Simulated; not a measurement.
# Molecular dynamics, with input and output: SiH₃OF (part 1 of 3)

- system: SiH₃OF
- method: RKS PBE/def2-SVP

It belongs to a series of runs on one base structure; here: dynamics from the start. Figures and captions count atoms from 1; the log counts them from 0 in places.

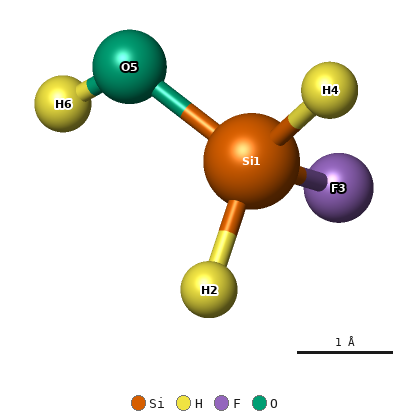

**Figure 1.** The input geometry (ball-and-stick view, seen at a tilt; atoms are numbered from 1 in the order of the input). Bond lengths as drawn: F–Si 1.64 Å, H–O 0.97 Å, H–Si 1.49 to 1.50 Å and O–Si 1.66 Å.

Key numbers

| quantity | value |
| --- | --- |
| outcome | finished |
| mean temperature over the second half | 507 K |
| trajectory | 100 steps, 25 fs |
| ensemble | nvt_nose_hoover |
| temperature in the input | 1000.0 K |
| time step | 0.25 fs |
| potential energy (last step) | −12677.3974 eV |
| mean-field energy (last step) | −12677.3974 eV |
| largest force (length of the vector) (last step) | 3.340 eV/Å |
| hardware | 1 thread of Arm Neoverse V2, 24 GiB of memory available, shared host |
| wall time | 1.8 min |
| peak memory | 0.095 GiB |

Remarks

So short a trajectory is not equilibrated. The temperature stays far from the 1000 K of the thermostat over the second half: the run isn't equilibrated.

Input
```yaml
crystal:
  periodic: [false, false, false]
  atoms:
    - { symbol: Si, position_ang: [-0.079397, 0.040505, 0.054171] }
    - { symbol: H, position_ang: [0.025539, 0.131084, 1.549633] }
    - { symbol: F, position_ang: [1.449597, -0.181663, -0.488907] }
    - { symbol: H, position_ang: [-0.636535, 1.267955, -0.584307] }
    - { symbol: O, position_ang: [-1.069801, -1.206878, -0.429987] }
    - { symbol: H, position_ang: [-0.914903, -2.067003, -0.002802] }
basis:
  gaussian: { orbitals: def2-SVP }
hamiltonian:
  xc: pbe
md:
  timestep: 0.25
  n_steps: 100
  ensemble: nvt_nose_hoover
  temperature: 1000.0
  initial_velocities: maxwell_boltzmann
  seed: 651998
```

Launch command:
```bash
dft run input.yaml --threads 1 --pin off --max-ram 2048MiB --backend cpu --events-out ev --progress --plain --runs-dir out
```

Log
```
Engine: dft, aarch64-unknown-linux-gnu
Functional definition: PBE
  parameter kappa = 0.804
  parameter beta = 0.06672455060314922
  exchange = pbe_x(kappa = kappa, mu = beta*pi^2/3)
  correlation = pbe_c(beta = beta)
661 factors; their error is unknown
mean field evaluation 1: about -12671.9193 eV, gradient 5.8e1 eV
mean field evaluation 2: about -12646.5188 eV, gradient 1.3e2 eV
mean field evaluation 4: about -12677.4943 eV, gradient 1.1e1 eV
mean field evaluation 8: about -12677.6652 eV, gradient 2.5e-1 eV
mean field evaluation 16: about -12677.6202 eV, gradient 8.2e-5 eV
mean field -12677.62015054 eV, -465.8939473328 hartree, gradient 8.2e-5 eV, S^2 0.000000; 0 other end points of the search recorded, 0 dependent functions left out
the calculation of the forces begins
reference -12677.62017735 eV, -465.8939483180 hartree; 17, 17 occupied and 44, 44 virtual orbitals, 661 factors
md step     0: t =     0.00 fs  T =  1000.0 K  F+E_penalty+E_count = -12677.62015054 eV  E_kin = 0.517040 eV  conserved = -12677.10311055 eV  (23 SCF iters)
these checks for a lower state are left out or cut short: starts, cluster_reference, orbital_swaps, neighbouring_geometries, increment
661 factors; their error is unknown
mean field -12677.61906048 eV, -465.8939072736 hartree, gradient 9.8e-6 eV, S^2 0.000000; 0 other end points of the search recorded, 0 dependent functions left out
the calculation of the forces begins
reference -12677.61908730 eV, -465.8939082595 hartree; 17, 17 occupied and 44, 44 virtual orbitals, 661 factors
md step     1: t =     0.25 fs  T =   997.9 K  F+E_penalty+E_count = -12677.61906048 eV  E_kin = 0.515950 eV  conserved = -12677.10311048 eV  (27 SCF iters)
[... from here on the SCF iterations and repeated set-up lines of each step are left out, up to the last step ...]
md step     2: t =     0.50 fs  T =   992.3 K  F+E_penalty+E_count = -12677.61614700 eV  E_kin = 0.513038 eV  conserved = -12677.10310903 eV  (28 SCF iters)
md step     3: t =     0.75 fs  T =   983.2 K  F+E_penalty+E_count = -12677.61144457 eV  E_kin = 0.508339 eV  conserved = -12677.10310531 eV  (27 SCF iters)
md step     4: t =     1.00 fs  T =   970.8 K  F+E_penalty+E_count = -12677.60501792 eV  E_kin = 0.501918 eV  conserved = -12677.10309994 eV  (27 SCF iters)
md step     5: t =     1.25 fs  T =   955.2 K  F+E_penalty+E_count = -12677.59695789 eV  E_kin = 0.493865 eV  conserved = -12677.10309308 eV  (28 SCF iters)
md step     6: t =     1.50 fs  T =   936.7 K  F+E_penalty+E_count = -12677.58737911 eV  E_kin = 0.484295 eV  conserved = -12677.10308496 eV  (28 SCF iters)
md step     7: t =     1.75 fs  T =   915.5 K  F+E_penalty+E_count = -12677.57641662 eV  E_kin = 0.473343 eV  conserved = -12677.10307578 eV  (27 SCF iters)
md step     8: t =     2.00 fs  T =   891.9 K  F+E_penalty+E_count = -12677.56422194 eV  E_kin = 0.461160 eV  conserved = -12677.10306559 eV  (28 SCF iters)
md step     9: t =     2.25 fs  T =   866.3 K  F+E_penalty+E_count = -12677.55095987 eV  E_kin = 0.447911 eV  conserved = -12677.10305509 eV  (28 SCF iters)
md step    10: t =     2.50 fs  T =   838.9 K  F+E_penalty+E_count = -12677.53680297 eV  E_kin = 0.433767 eV  conserved = -12677.10304430 eV  (27 SCF iters)
md step    11: t =     2.75 fs  T =   810.2 K  F+E_penalty+E_count = -12677.52192833 eV  E_kin = 0.418907 eV  conserved = -12677.10303347 eV  (28 SCF iters)
md step    12: t =     3.00 fs  T =   780.4 K  F+E_penalty+E_count = -12677.50651318 eV  E_kin = 0.403507 eV  conserved = -12677.10302285 eV  (27 SCF iters)
md step    13: t =     3.25 fs  T =   749.9 K  F+E_penalty+E_count = -12677.49073162 eV  E_kin = 0.387740 eV  conserved = -12677.10301317 eV  (27 SCF iters)
md step    14: t =     3.50 fs  T =   719.0 K  F+E_penalty+E_count = -12677.47474898 eV  E_kin = 0.371773 eV  conserved = -12677.10300364 eV  (28 SCF iters)
md step    15: t =     3.75 fs  T =   688.1 K  F+E_penalty+E_count = -12677.45872170 eV  E_kin = 0.355762 eV  conserved = -12677.10299483 eV  (27 SCF iters)
md step    16: t =     4.00 fs  T =   657.3 K  F+E_penalty+E_count = -12677.44279279 eV  E_kin = 0.339849 eV  conserved = -12677.10298689 eV  (26 SCF iters)
md step    17: t =     4.25 fs  T =   627.0 K  F+E_penalty+E_count = -12677.42709016 eV  E_kin = 0.324163 eV  conserved = -12677.10297995 eV  (27 SCF iters)
md step    18: t =     4.50 fs  T =   597.3 K  F+E_penalty+E_count = -12677.41172500 eV  E_kin = 0.308814 eV  conserved = -12677.10297407 eV  (27 SCF iters)
md step    19: t =     4.75 fs  T =   568.4 K  F+E_penalty+E_count = -12677.39679074 eV  E_kin = 0.293896 eV  conserved = -12677.10296930 eV  (28 SCF iters)
md step    20: t =     5.00 fs  T =   540.5 K  F+E_penalty+E_count = -12677.38236251 eV  E_kin = 0.279484 eV  conserved = -12677.10296564 eV  (27 SCF iters)
md step    21: t =     5.25 fs  T =   513.8 K  F+E_penalty+E_count = -12677.36849712 eV  E_kin = 0.265634 eV  conserved = -12677.10296308 eV  (28 SCF iters)
md step    22: t =     5.50 fs  T =   488.1 K  F+E_penalty+E_count = -12677.35523333 eV  E_kin = 0.252386 eV  conserved = -12677.10296151 eV  (27 SCF iters)
md step    23: t =     5.75 fs  T =   463.7 K  F+E_penalty+E_count = -12677.34259289 eV  E_kin = 0.239761 eV  conserved = -12677.10296101 eV  (27 SCF iters)
md step    24: t =     6.00 fs  T =   440.5 K  F+E_penalty+E_count = -12677.33058117 eV  E_kin = 0.227765 eV  conserved = -12677.10296143 eV  (28 SCF iters)
md step    25: t =     6.25 fs  T =   418.5 K  F+E_penalty+E_count = -12677.31918875 eV  E_kin = 0.216388 eV  conserved = -12677.10296269 eV  (28 SCF iters)
md step    26: t =     6.50 fs  T =   397.7 K  F+E_penalty+E_count = -12677.30839302 eV  E_kin = 0.205608 eV  conserved = -12677.10296469 eV  (28 SCF iters)
md step    27: t =     6.75 fs  T =   377.9 K  F+E_penalty+E_count = -12677.29815994 eV  E_kin = 0.195390 eV  conserved = -12677.10296730 eV  (27 SCF iters)
md step    28: t =     7.00 fs  T =   359.1 K  F+E_penalty+E_count = -12677.28844647 eV  E_kin = 0.185692 eV  conserved = -12677.10297060 eV  (28 SCF iters)
md step    29: t =     7.25 fs  T =   341.3 K  F+E_penalty+E_count = -12677.27920210 eV  E_kin = 0.176463 eV  conserved = -12677.10297397 eV  (27 SCF iters)
md step    30: t =     7.50 fs  T =   324.3 K  F+E_penalty+E_count = -12677.27037297 eV  E_kin = 0.167651 eV  conserved = -12677.10297743 eV  (28 SCF iters)
md step    31: t =     7.75 fs  T =   307.9 K  F+E_penalty+E_count = -12677.26190423 eV  E_kin = 0.159198 eV  conserved = -12677.10298078 eV  (27 SCF iters)
md step    32: t =     8.00 fs  T =   292.2 K  F+E_penalty+E_count = -12677.25374389 eV  E_kin = 0.151055 eV  conserved = -12677.10298376 eV  (27 SCF iters)
md step    33: t =     8.25 fs  T =   276.9 K  F+E_penalty+E_count = -12677.24584674 eV  E_kin = 0.143177 eV  conserved = -12677.10298610 eV  (28 SCF iters)
md step    34: t =     8.50 fs  T =   262.1 K  F+E_penalty+E_count = -12677.23817798 eV  E_kin = 0.135528 eV  conserved = -12677.10298696 eV  (28 SCF iters)
md step    35: t =     8.75 fs  T =   247.7 K  F+E_penalty+E_count = -12677.23071981 eV  E_kin = 0.128090 eV  conserved = -12677.10298720 eV  (25 SCF iters)
md step    36: t =     9.00 fs  T =   233.8 K  F+E_penalty+E_count = -12677.22347210 eV  E_kin = 0.120865 eV  conserved = -12677.10298603 eV  (26 SCF iters)
md step    37: t =     9.25 fs  T =   220.2 K  F+E_penalty+E_count = -12677.21645746 eV  E_kin = 0.113874 eV  conserved = -12677.10298275 eV  (27 SCF iters)
md step    38: t =     9.50 fs  T =   207.3 K  F+E_penalty+E_count = -12677.20972544 eV  E_kin = 0.107167 eV  conserved = -12677.10297833 eV  (27 SCF iters)
md step    39: t =     9.75 fs  T =   195.0 K  F+E_penalty+E_count = -12677.20335049 eV  E_kin = 0.100819 eV  conserved = -12677.10297226 eV  (27 SCF iters)
md step    40: t =    10.00 fs  T =   183.6 K  F+E_penalty+E_count = -12677.19743353 eV  E_kin = 0.094930 eV  conserved = -12677.10296459 eV  (26 SCF iters)
md step    41: t =    10.25 fs  T =   173.3 K  F+E_penalty+E_count = -12677.19209922 eV  E_kin = 0.089624 eV  conserved = -12677.10295577 eV  (26 SCF iters)
md step    42: t =    10.50 fs  T =   164.5 K  F+E_penalty+E_count = -12677.18749105 eV  E_kin = 0.085046 eV  conserved = -12677.10294611 eV  (27 SCF iters)
md step    43: t =    10.75 fs  T =   157.3 K  F+E_penalty+E_count = -12677.18376513 eV  E_kin = 0.081350 eV  conserved = -12677.10293614 eV  (27 SCF iters)
md step    44: t =    11.00 fs  T =   152.2 K  F+E_penalty+E_count = -12677.18108185 eV  E_kin = 0.078696 eV  conserved = -12677.10292645 eV  (27 SCF iters)
md step    45: t =    11.25 fs  T =   149.4 K  F+E_penalty+E_count = -12677.17959640 eV  E_kin = 0.077239 eV  conserved = -12677.10291770 eV  (27 SCF iters)
md step    46: t =    11.50 fs  T =   149.2 K  F+E_penalty+E_count = -12677.17944868 eV  E_kin = 0.077120 eV  conserved = -12677.10291051 eV  (27 SCF iters)
md step    47: t =    11.75 fs  T =   151.7 K  F+E_penalty+E_count = -12677.18075331 eV  E_kin = 0.078451 eV  conserved = -12677.10290546 eV  (20 SCF iters)
md step    48: t =    12.00 fs  T =   157.3 K  F+E_penalty+E_count = -12677.18359071 eV  E_kin = 0.081314 eV  conserved = -12677.10290309 eV  (21 SCF iters)
md step    49: t =    12.25 fs  T =   165.8 K  F+E_penalty+E_count = -12677.18799951 eV  E_kin = 0.085748 eV  conserved = -12677.10290357 eV  (21 SCF iters)
md step    50: t =    12.50 fs  T =   177.4 K  F+E_penalty+E_count = -12677.19397211 eV  E_kin = 0.091745 eV  conserved = -12677.10290710 eV  (21 SCF iters)
md step    51: t =    12.75 fs  T =   192.0 K  F+E_penalty+E_count = -12677.20145219 eV  E_kin = 0.099249 eV  conserved = -12677.10291364 eV  (28 SCF iters)
md step    52: t =    13.00 fs  T =   209.2 K  F+E_penalty+E_count = -12677.21033574 eV  E_kin = 0.108158 eV  conserved = -12677.10292295 eV  (27 SCF iters)
md step    53: t =    13.25 fs  T =   228.8 K  F+E_penalty+E_count = -12677.22047472 eV  E_kin = 0.118324 eV  conserved = -12677.10293461 eV  (27 SCF iters)
md step    54: t =    13.50 fs  T =   250.6 K  F+E_penalty+E_count = -12677.23168345 eV  E_kin = 0.129563 eV  conserved = -12677.10294810 eV  (27 SCF iters)
md step    55: t =    13.75 fs  T =   274.0 K  F+E_penalty+E_count = -12677.24374690 eV  E_kin = 0.141661 eV  conserved = -12677.10296281 eV  (25 SCF iters)
md step    56: t =    14.00 fs  T =   298.6 K  F+E_penalty+E_count = -12677.25643039 eV  E_kin = 0.154385 eV  conserved = -12677.10297809 eV  (28 SCF iters)
md step    57: t =    14.25 fs  T =   323.9 K  F+E_penalty+E_count = -12677.26948978 eV  E_kin = 0.167490 eV  conserved = -12677.10299330 eV  (27 SCF iters)
md step    58: t =    14.50 fs  T =   349.6 K  F+E_penalty+E_count = -12677.28268165 eV  E_kin = 0.180735 eV  conserved = -12677.10300794 eV  (27 SCF iters)
md step    59: t =    14.75 fs  T =   375.0 K  F+E_penalty+E_count = -12677.29577229 eV  E_kin = 0.193887 eV  conserved = -12677.10302135 eV  (28 SCF iters)
md step    60: t =    15.00 fs  T =   399.8 K  F+E_penalty+E_count = -12677.30854611 eV  E_kin = 0.206730 eV  conserved = -12677.10303321 eV  (27 SCF iters)
md step    61: t =    15.25 fs  T =   423.7 K  F+E_penalty+E_count = -12677.32081172 eV  E_kin = 0.219074 eV  conserved = -12677.10304328 eV  (27 SCF iters)
md step    62: t =    15.50 fs  T =   446.3 K  F+E_penalty+E_count = -12677.33240643 eV  E_kin = 0.230755 eV  conserved = -12677.10305136 eV  (27 SCF iters)
md step    63: t =    15.75 fs  T =   467.4 K  F+E_penalty+E_count = -12677.34319907 eV  E_kin = 0.241643 eV  conserved = -12677.10305744 eV  (28 SCF iters)
md step    64: t =    16.00 fs  T =   486.7 K  F+E_penalty+E_count = -12677.35309135 eV  E_kin = 0.251637 eV  conserved = -12677.10306206 eV  (28 SCF iters)
md step    65: t =    16.25 fs  T =   504.2 K  F+E_penalty+E_count = -12677.36201542 eV  E_kin = 0.260672 eV  conserved = -12677.10306427 eV  (27 SCF iters)
md step    66: t =    16.50 fs  T =   519.7 K  F+E_penalty+E_count = -12677.36993543 eV  E_kin = 0.268710 eV  conserved = -12677.10306477 eV  (28 SCF iters)
md step    67: t =    16.75 fs  T =   533.3 K  F+E_penalty+E_count = -12677.37684272 eV  E_kin = 0.275742 eV  conserved = -12677.10306369 eV  (27 SCF iters)
md step    68: t =    17.00 fs  T =   545.0 K  F+E_penalty+E_count = -12677.38275364 eV  E_kin = 0.281784 eV  conserved = -12677.10306138 eV  (28 SCF iters)
md step    69: t =    17.25 fs  T =   554.8 K  F+E_penalty+E_count = -12677.38770584 eV  E_kin = 0.286872 eV  conserved = -12677.10305798 eV  (27 SCF iters)
md step    70: t =    17.50 fs  T =   562.9 K  F+E_penalty+E_count = -12677.39175497 eV  E_kin = 0.291062 eV  conserved = -12677.10305348 eV  (27 SCF iters)
md step    71: t =    17.75 fs  T =   569.4 K  F+E_penalty+E_count = -12677.39497222 eV  E_kin = 0.294423 eV  conserved = -12677.10304850 eV  (28 SCF iters)
md step    72: t =    18.00 fs  T =   574.5 K  F+E_penalty+E_count = -12677.39744037 eV  E_kin = 0.297039 eV  conserved = -12677.10304355 eV  (28 SCF iters)
md step    73: t =    18.25 fs  T =   578.3 K  F+E_penalty+E_count = -12677.39924975 eV  E_kin = 0.299000 eV  conserved = -12677.10303769 eV  (28 SCF iters)
md step    74: t =    18.50 fs  T =   581.0 K  F+E_penalty+E_count = -12677.40049844 eV  E_kin = 0.300403 eV  conserved = -12677.10303163 eV  (25 SCF iters)
md step    75: t =    18.75 fs  T =   582.8 K  F+E_penalty+E_count = -12677.40128750 eV  E_kin = 0.301348 eV  conserved = -12677.10302560 eV  (28 SCF iters)
md step    76: t =    19.00 fs  T =   584.0 K  F+E_penalty+E_count = -12677.40171855 eV  E_kin = 0.301937 eV  conserved = -12677.10301942 eV  (28 SCF iters)
md step    77: t =    19.25 fs  T =   584.6 K  F+E_penalty+E_count = -12677.40189229 eV  E_kin = 0.302271 eV  conserved = -12677.10301367 eV  (28 SCF iters)
md step    78: t =    19.50 fs  T =   585.0 K  F+E_penalty+E_count = -12677.40190459 eV  E_kin = 0.302445 eV  conserved = -12677.10300836 eV  (27 SCF iters)
md step    79: t =    19.75 fs  T =   585.2 K  F+E_penalty+E_count = -12677.40184460 eV  E_kin = 0.302547 eV  conserved = -12677.10300360 eV  (28 SCF iters)
md step    80: t =    20.00 fs  T =   585.4 K  F+E_penalty+E_count = -12677.40179220 eV  E_kin = 0.302658 eV  conserved = -12677.10299960 eV  (28 SCF iters)
md step    81: t =    20.25 fs  T =   585.7 K  F+E_penalty+E_count = -12677.40181553 eV  E_kin = 0.302845 eV  conserved = -12677.10299668 eV  (27 SCF iters)
md step    82: t =    20.50 fs  T =   586.3 K  F+E_penalty+E_count = -12677.40196789 eV  E_kin = 0.303162 eV  conserved = -12677.10299446 eV  (28 SCF iters)
md step    83: t =    20.75 fs  T =   587.3 K  F+E_penalty+E_count = -12677.40228733 eV  E_kin = 0.303648 eV  conserved = -12677.10299331 eV  (27 SCF iters)
md step    84: t =    21.00 fs  T =   588.6 K  F+E_penalty+E_count = -12677.40279423 eV  E_kin = 0.304321 eV  conserved = -12677.10299352 eV  (28 SCF iters)
md step    85: t =    21.25 fs  T =   590.3 K  F+E_penalty+E_count = -12677.40348972 eV  E_kin = 0.305184 eV  conserved = -12677.10299464 eV  (28 SCF iters)
md step    86: t =    21.50 fs  T =   592.3 K  F+E_penalty+E_count = -12677.40435664 eV  E_kin = 0.306220 eV  conserved = -12677.10299681 eV  (28 SCF iters)
md step    87: t =    21.75 fs  T =   594.5 K  F+E_penalty+E_count = -12677.40535912 eV  E_kin = 0.307392 eV  conserved = -12677.10299989 eV  (28 SCF iters)
md step    88: t =    22.00 fs  T =   597.0 K  F+E_penalty+E_count = -12677.40644466 eV  E_kin = 0.308649 eV  conserved = -12677.10300430 eV  (28 SCF iters)
md step    89: t =    22.25 fs  T =   599.4 K  F+E_penalty+E_count = -12677.40754454 eV  E_kin = 0.309921 eV  conserved = -12677.10300947 eV  (27 SCF iters)
md step    90: t =    22.50 fs  T =   601.8 K  F+E_penalty+E_count = -12677.40857786 eV  E_kin = 0.311129 eV  conserved = -12677.10301499 eV  (28 SCF iters)
md step    91: t =    22.75 fs  T =   603.8 K  F+E_penalty+E_count = -12677.40945557 eV  E_kin = 0.312184 eV  conserved = -12677.10302099 eV  (28 SCF iters)
md step    92: t =    23.00 fs  T =   605.4 K  F+E_penalty+E_count = -12677.41008323 eV  E_kin = 0.312990 eV  conserved = -12677.10302674 eV  (24 SCF iters)
md step    93: t =    23.25 fs  T =   606.3 K  F+E_penalty+E_count = -12677.41036741 eV  E_kin = 0.313456 eV  conserved = -12677.10303212 eV  (28 SCF iters)
md step    94: t =    23.50 fs  T =   606.3 K  F+E_penalty+E_count = -12677.41022002 eV  E_kin = 0.313492 eV  conserved = -12677.10303682 eV  (27 SCF iters)
md step    95: t =    23.75 fs  T =   605.4 K  F+E_penalty+E_count = -12677.40956387 eV  E_kin = 0.313023 eV  conserved = -12677.10304049 eV  (28 SCF iters)
md step    96: t =    24.00 fs  T =   603.4 K  F+E_penalty+E_count = -12677.40833779 eV  E_kin = 0.311986 eV  conserved = -12677.10304264 eV  (28 SCF iters)
md step    97: t =    24.25 fs  T =   600.2 K  F+E_penalty+E_count = -12677.40650168 eV  E_kin = 0.310341 eV  conserved = -12677.10304283 eV  (27 SCF iters)
md step    98: t =    24.50 fs  T =   595.8 K  F+E_penalty+E_count = -12677.40404187 eV  E_kin = 0.308075 eV  conserved = -12677.10304173 eV  (28 SCF iters)
md step    99: t =    24.75 fs  T =   590.3 K  F+E_penalty+E_count = -12677.40097201 eV  E_kin = 0.305201 eV  conserved = -12677.10303867 eV  (27 SCF iters)
these checks for a lower state are left out or cut short: starts, cluster_reference, orbital_swaps, neighbouring_geometries, increment
661 factors; their error is unknown
mean field -12677.39733692 eV, -465.8857590834 hartree, gradient 1.2e-5 eV, S^2 0.000000; 0 other end points of the search recorded, 0 dependent functions left out
the calculation of the forces begins
reference -12677.39736417 eV, -465.8857600847 hartree; 17, 17 occupied and 44, 44 virtual orbitals, 661 factors
661 factors; their error is unknown
mean field evaluation 800: about -12677.4416 eV, gradient 7.6e-2 eV
mean field -12677.39733692 eV, -465.8857590834 hartree, gradient 1.2e-5 eV, S^2 0.000000; 1 other end points of the search recorded, 0 dependent functions left out
the calculation of the forces begins
reference -12677.39736417 eV, -465.8857600847 hartree; 17, 17 occupied and 44, 44 virtual orbitals, 661 factors
md step   100: t =    25.00 fs  T =   583.6 K  F+E_penalty+E_count = -12677.39733692 eV  E_kin = 0.301763 eV  conserved = -12677.10303361 eV  (24 SCF iters)
```
